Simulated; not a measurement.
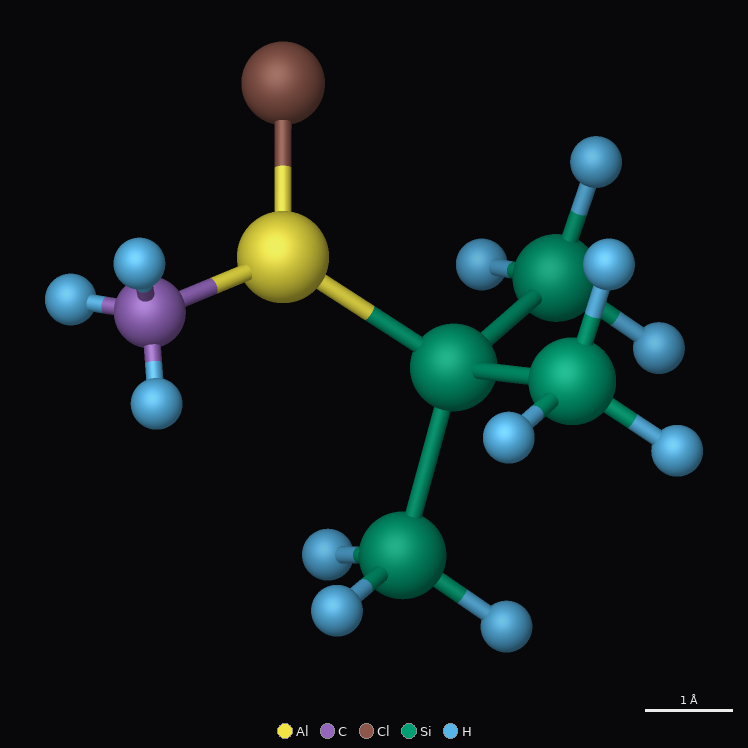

Rendered structure (ball-and-stick style).

**Give the formula.**

CH12AlClSi4, 19 atoms: 1 carbon, 12 hydrogen, 1 aluminium, 1 chlorine and 4 silicon.

**What is the point group of this geometry?**

C1.

**Count the bonded pairs by element.**

9 Si–H, 3 Si–Si, 3 C–H, 1 C–Al, 1 Al–Si, 1 Al–Cl. Sticks follow a distance rule.

More results for the same structure follow; atom numbers are the same in all pictures, views and colours differ. The computed structure is the end point of a PBE0-D4/def2-TZVP optimisation.

### Shape

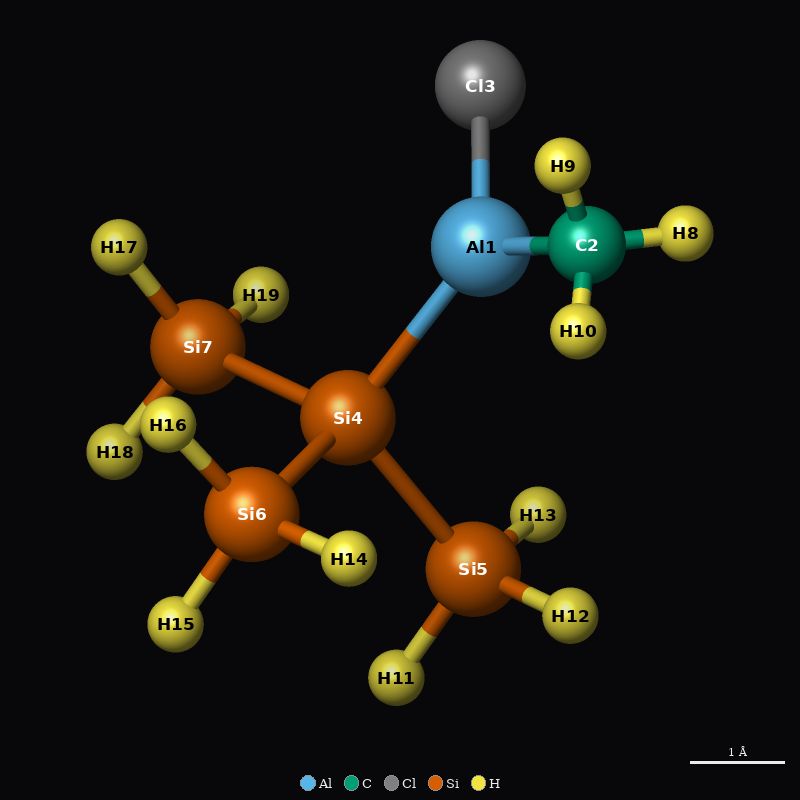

Numbered structure.

What are the angles Al1–C2–H9, Al1–Si4–Si6, Al1–Si4–Si7, C2–Al1–Si4, Cl3–Al1–Si4, Si4–Si5–H11, Si4–Si5–H12, Si4–Si6–H14, Si4–Si6–H15, Si4–Si7–H18, Si4–Si7–H19, Si5–Si4–Si7?

```tsv
angle	degrees
Al1–C2–H9	110.5
Al1–Si4–Si6	110.2
Al1–Si4–Si7	111.0
C2–Al1–Si4	126.7
Cl3–Al1–Si4	115.4
Si4–Si5–H11	110.8
Si4–Si5–H12	110.2
Si4–Si6–H14	109.9
Si4–Si6–H15	111.2
Si4–Si7–H18	110.5
Si4–Si7–H19	109.9
Si5–Si4–Si7	109.0
```

### Vibrations

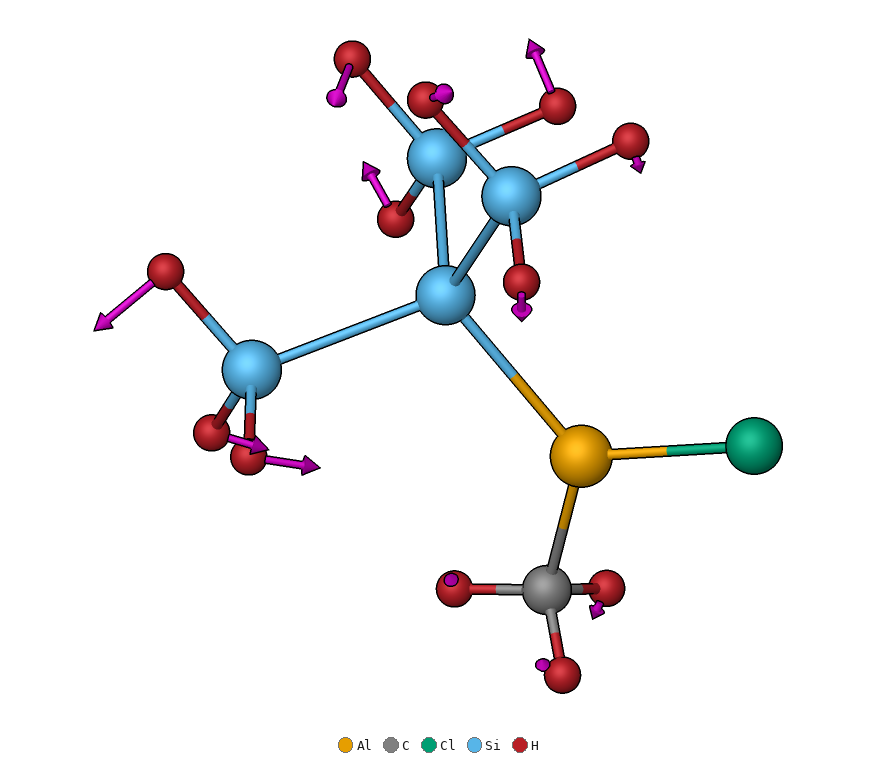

The arrows show one normal mode. Harmonic vibrations computed with RKS PBE0-D4/def2-TZVP at a stationary point of the same level.

**Describe the motion.**

Mostly H–Si–Si bending.

**Estimate its harmonic wavenumber.**

505 cm⁻¹; it is mode 20 of 51 counted from the lowest.

### Electronic properties

Method: RKS PBE0-D4/def2-TZVPP.

**Estimate the HOMO energy (Kohn–Sham orbital).**

−7.37 eV.

**Estimate the HOMO–LUMO gap.**

5.56 eV.

**What is the dispersion correction?**

−52.2 kJ/mol.

### Charges

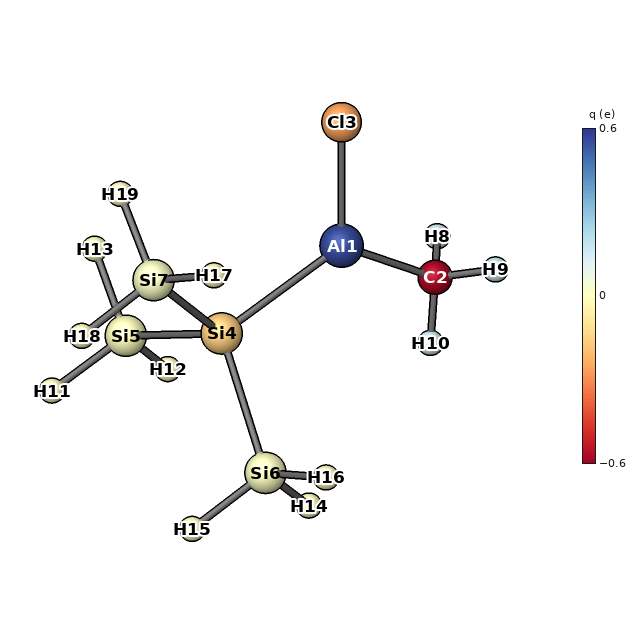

Atoms are coloured by their Mulliken charges. Properties computed with RKS PBE0-D4/def2-TZVP.

**Which atom carries the highest charge (most positive or least negative)?**

Al1 (0.55 e).

**And the lowest?**

C2 (−0.58 e).

Give the Mulliken charges atom by atom.

```json
{"atom": "Al1", "value (e)": "0.55"}
{"atom": "C2", "value (e)": "−0.58"}
{"atom": "Cl3", "value (e)": "−0.26"}
{"atom": "Si4", "value (e)": "−0.16"}
{"atom": "Si5", "value (e)": "0.00"}
{"atom": "Si6", "value (e)": "0.01"}
{"atom": "Si7", "value (e)": "0.02"}
{"atom": "H8", "value (e)": "0.15"}
{"atom": "H9", "value (e)": "0.15"}
{"atom": "H10", "value (e)": "0.15"}
{"atom": "H11", "value (e)": "0.00"}
{"atom": "H12", "value (e)": "−0.01"}
{"atom": "H13", "value (e)": "0.00"}
{"atom": "H14", "value (e)": "−0.01"}
{"atom": "H15", "value (e)": "0.00"}
{"atom": "H16", "value (e)": "−0.01"}
{"atom": "H17", "value (e)": "−0.01"}
{"atom": "H18", "value (e)": "−0.01"}
{"atom": "H19", "value (e)": "0.00"}
```

Mulliken values depend strongly on the basis set and can even reverse the polarity of a bond.

Wall-clock times with 19 atoms in the input: PBE0-D4/def2-TZVPP, 9 s; PBE0-D4/def2-TZVP relaxation, 2.6 min; PBE0-D4/def2-TZVP vibrational analysis, 5.2 min. They ran on one NVIDIA H100 GPU, with 4 threads of AMD EPYC 7R13. Launch command: `dft run in.yaml --threads 4 --pin off --events-out ev --progress --plain --max-ram 66560MiB --backend cuda --devices 0, --max-vram 37GiB`. Each time covers all that its run computed. The hosts and some GPUs were shared, so the times are rough. The program was a development build.
